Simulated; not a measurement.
**C4H13NSi: density, localisation and related maps**

Input

```
crystal:
  periodic: [false, false, false]
  atoms:
    - { symbol: C, position_ang: [1.9774, -1.6417, -0.206] }
    - { symbol: C, position_ang: [1.9149, -0.0806, -0.1197] }
    - { symbol: "N", position_ang: [0.9323, 0.5702, -1.0344] }
    - { symbol: C, position_ang: [-0.3729, 0.3076, -0.7453] }
    - { symbol: C, position_ang: [-1.42195, 0.83054, -1.73777] }
    - { symbol: Si, position_ang: [-3.20075, 0.29096, -1.50332] }
    - { symbol: H, position_ang: [2.1063, -1.9237, -1.2473] }
    - { symbol: H, position_ang: [2.7857, -1.9872, 0.3785] }
    - { symbol: H, position_ang: [1.0009, -2.0163, 0.1956] }
    - { symbol: H, position_ang: [1.7627, 0.236, 0.9418] }
    - { symbol: H, position_ang: [2.9071, 0.2876, -0.3658] }
    - { symbol: H, position_ang: [1.191, 0.2899, -1.9611] }
    - { symbol: H, position_ang: [-0.55482, -0.86028, -0.7251] }
    - { symbol: H, position_ang: [-0.72389, 0.60505, 0.27367] }
    - { symbol: H, position_ang: [-1.42359, 1.94436, -1.71845] }
    - { symbol: H, position_ang: [-1.12634, 0.53793, -2.79963] }
    - { symbol: H, position_ang: [-3.65961, 0.73433, -0.17884] }
    - { symbol: H, position_ang: [-3.32195, -1.18191, -1.58159] }
    - { symbol: H, position_ang: [-4.08467, 0.90845, -2.52161] }
basis:
  gaussian: { orbitals: "6-31G*" }
hamiltonian:
  xc: pbe
relax:
  f_tol: 0.015
  max_steps: 40
output:
  orbitals: {}
```

Command:

```sh
dft run input.yaml --threads 2 --pin off --max-ram 3072MiB --backend cpu --events-out ev --progress --plain --runs-dir out
```

The fields are those of the relaxed geometry.

Method: RKS PBE/6-31G*.

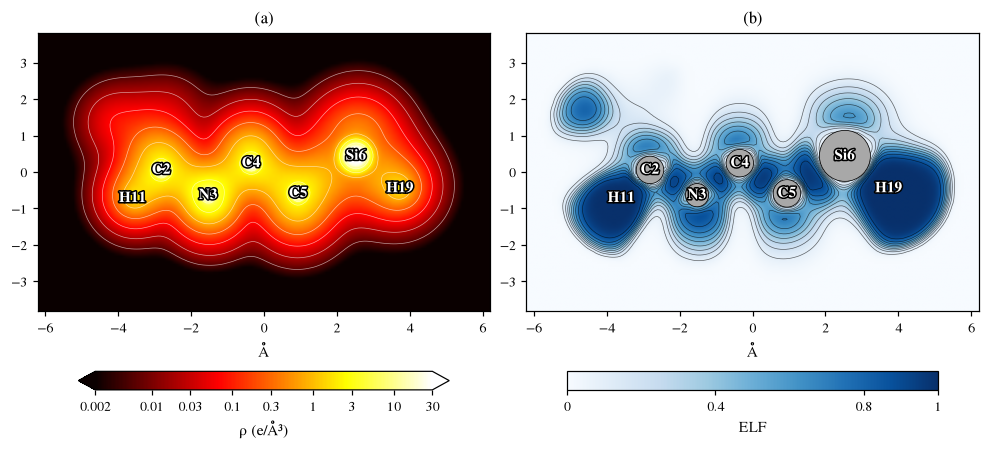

Figure 1. (a) total electron density; (b) electron localisation function on the plane of atoms N3, C4 and C5. Grey discs cover the atomic cores in the ELF map.

Q: What does the map show?

A: The section cuts through C, N, Si and H sites. C–N (1.47 Å): ρ at the midpoint is about 1.9 e/Å³; the ELF peaks at about 0.90 between the atoms; a covalent bond. C–C (1.54 Å): ρ at the midpoint is about 1.6 e/Å³; the ELF peaks at about 0.95 between the atoms: localised, covalent bonding. C–Si (1.90 Å): the density is about 0.91 e/Å³ at the midpoint; the ELF peaks at about 0.95 between the atoms: localised, covalent bonding. C–H (1.11 Å): ρ at the midpoint is about 1.9 e/Å³; the ELF climbs to about 1 towards the hydrogen, as it does in any bond to H; a covalent bond by its length. Si–H (1.50 Å): ρ is about 0.76 e/Å³ halfway; the ELF climbs to about 1 towards the hydrogen.

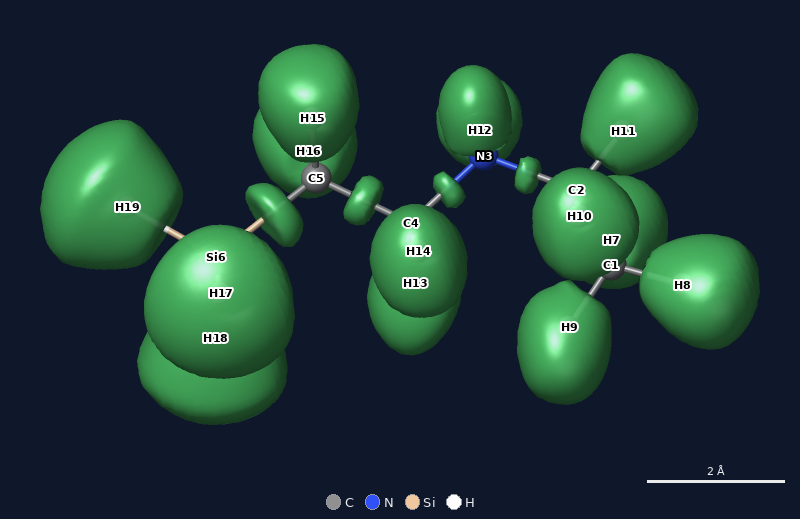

Figure 2. Isosurface of the electron localisation function at 0.85 (green), seen across its widest extent. Only the valence region is drawn (cores and ρ < 0.01 e/Å³ removed).

Q: Identify the bonds, lone pairs and shells in this picture.

A: The surface consists of two regions between bonded C–C atoms (shared pairs), two regions between bonded C–N atoms (shared pairs), one region between bonded C–Si atoms (shared pairs), 13 regions around hydrogen nuclei and one lobe on N, pointing away from the bonds (lone pairs).

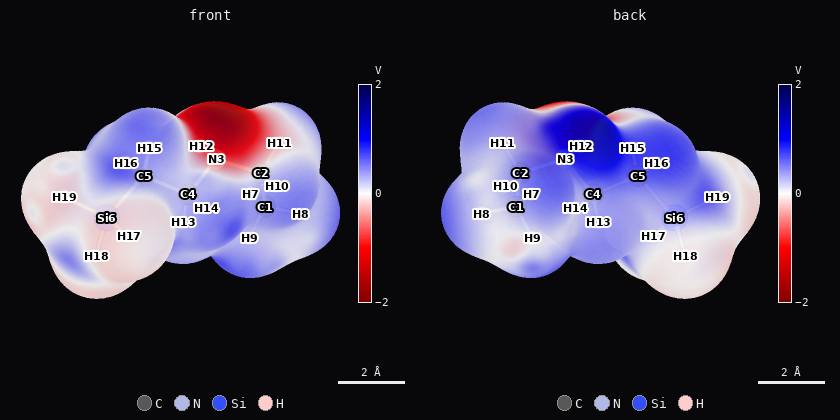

Figure 3. The molecular electrostatic potential painted on the density surface at 0.002 e/bohr³, seen from the front and from behind; the colour scale runs from red (negative) to blue (positive).

Q: Where is the surface potential most negative and most positive?

A: The most negative region (about −1.7 V) lies over N3, the most positive (about +1.4 V) over H12. N3 is a likely acceptor of a hydrogen bond.

Time and hardware: the PBE/6-31G* relaxation behind this (19 atoms in its input) needed 25 s of wall time on 2 threads of Intel Xeon Platinum 8488C (Sapphire Rapids), with a peak memory of 0.22 GiB. The host was shared with other jobs. The program was a development build.
